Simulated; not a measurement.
# States layer by layer in 2H-WS₂ under Ta₂CF₂ MXene

The density of states of 2H-WS₂ under Ta₂CF₂ MXene, projected onto the atoms of each layer (PBE-D3(BJ), 18 × 18 k-points in the plane). Symbols along the top name the layers, the dashed line is the Fermi level. The brightest or darkest 1 % of values share one colour.

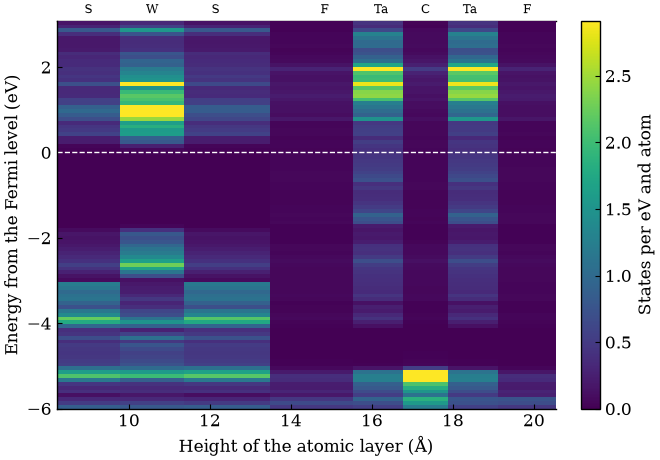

Within 1 eV of the Fermi level the W layer at 10.6 Å has the most states, 0.79 per eV and atom, and several layers, among them the C one at 17.3 Å, the fewest, 0.05. Only some of the empty bands were computed, so the map stops below the last of them and may lack states near its top. Spin–orbit coupling is left out. Both sheets share one cell in the plane, so at least one of them is strained.

Measured cost: 45 s on 4 threads of Arm Neoverse V1, shared host (SCF, bands and DOS, PBE-D3(BJ), Ta2WCS2F2, 8 atoms, k-mesh 18×18×1, cutoff 420 eV).
